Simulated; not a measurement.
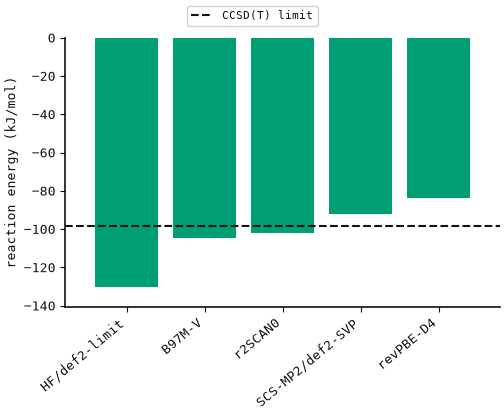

Electronic reaction energy of C₂H₉NSSi (NCC([SiH3])S) + BN₂H₅O (NB(N)O) → BSiN₂H₇O (NB(N)O[SiH3]) + C₂H₇NS (NCCS) (SMILES in brackets) at several levels (functionals in def2-TZVPP unless a basis is named), isolated molecules at PBE0-D4 triple-zeta geometries, minima by their frequencies, no zero-point or thermal terms. The line is frozen-core CCSD(T) at the basis limit (MP2 extrapolated from triple and quadruple zeta, plus CCSD(T) less MP2 in a smaller set). No dispersion term is added to r2SCAN0. The distance of SCS-MP2/def2-SVP to the limit includes basis error.

Q: What do zero-point energy and temperature add?

A: Zero-point change 3.2 kJ/mol; at 298.15 K and 1 bar the CCSD(T) limit plus thermal terms gives an enthalpy of reaction of −96.3 and a free energy of −97.6 kJ/mol (harmonic PBE0-D4 modes, ideal gas).

Q: Give the values.

A:
| level | kJ/mol | less CCSD(T) limit |
| --- | --- | --- |
| HF/def2-limit | −130.3 | −31.8 |
| B97M-V | −104.6 | −6.1 |
| r2SCAN0 | −102.0 | −3.5 |
| SCS-MP2/def2-SVP | −92.2 | 6.3 |
| revPBE-D4 | −83.6 | 15.0 |
| CCSD(T) limit | −98.5 | 0.0 |

Note: one conformer of each flexible molecule.
